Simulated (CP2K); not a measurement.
# Formylketene: bond lengths and angles

Formylketene (C₃H₂O₂), its geometry optimised with PBE in CP2K. Hydrogen atoms carry no label.

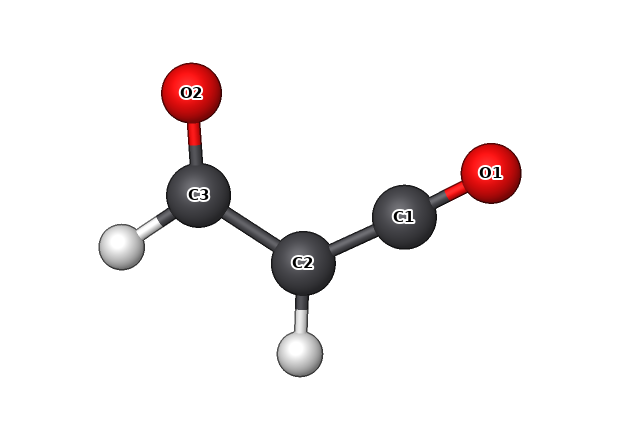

All atoms other than hydrogen lie in one plane, to within 0.01 Å. Among the bonds without hydrogen the shortest is an O–C bond with 1.166 Å, the longest a C–C bond with 1.470 Å. As a rule a carbon–carbon single bond measures about 1.54 Å, a double bond 1.34 Å and a triple bond 1.20 Å, so the lengths tell the bonds apart.

| bond | length (Å) |
| --- | --- |
| O1–C1 | 1.166 |
| C1–C2 | 1.333 |
| C2–C3 | 1.470 |
| C3–O2 | 1.226 |

```
   angle  degrees
O1–C1–C2    177.8
C1–C2–C3    121.7
C2–C3–O2    126.3
```

The run (CP2K, relaxation, PBE, C3H2O2, 7 atoms, basis TZV2P-MOLOPT) took 4 min on 2 threads of Arm Neoverse V1, shared host.
